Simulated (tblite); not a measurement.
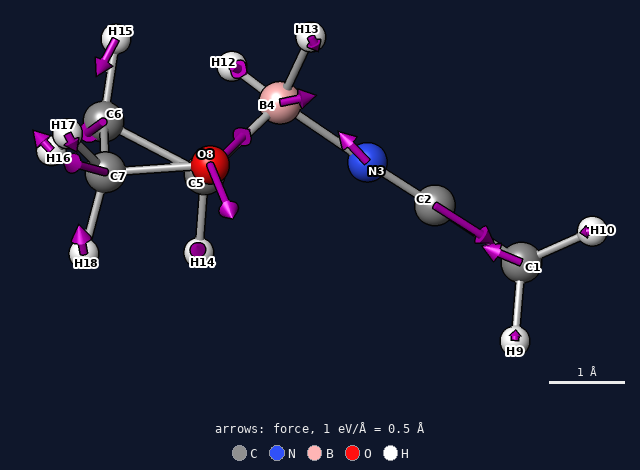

Starting geometry of C$_{5}$H$_{10}$BNO with the computed forces as purple arrows. Style: ball-and-stick. Shown at a tilt.

These are results of GFN2-xTB geometry optimisation, gas phase in tblite, not measurements. 

> Is this structure relaxed? If not, where do the atoms go?

It isn't relaxed: the largest force vector, on a C atom, is 2.82 eV/Å. The final displacements have little in common with the starting forces (cosine between the two patterns 0.04). Over 149 geometry steps the energy falls by 22.6 kcal/mol. An H atom moves most after the best rigid fit: 1.69 Å. By element the largest moves are H 1.69 Å, O 1.40 Å, C 0.77 Å, B 0.56 Å, N 0.42 Å. Some distances before and after: C–O 1.391 → 1.458 Å, C–C 1.489 → 1.429 Å, B–C 1.608 → 1.649 Å, C–C 1.489 → 1.527 Å. Bond angles that change, for instance: C–N–B 178.0° → 167.6°, B–C–C 107.5° → 116.9°, N–B–C 110.2° → 102.7°. Among other motions, torsion angles change about B–C by about 45°, C–O by about 35°, C–C by about 35°. Cost: 1.5 s on 1 thread of Arm Neoverse N1, with other jobs on the host.
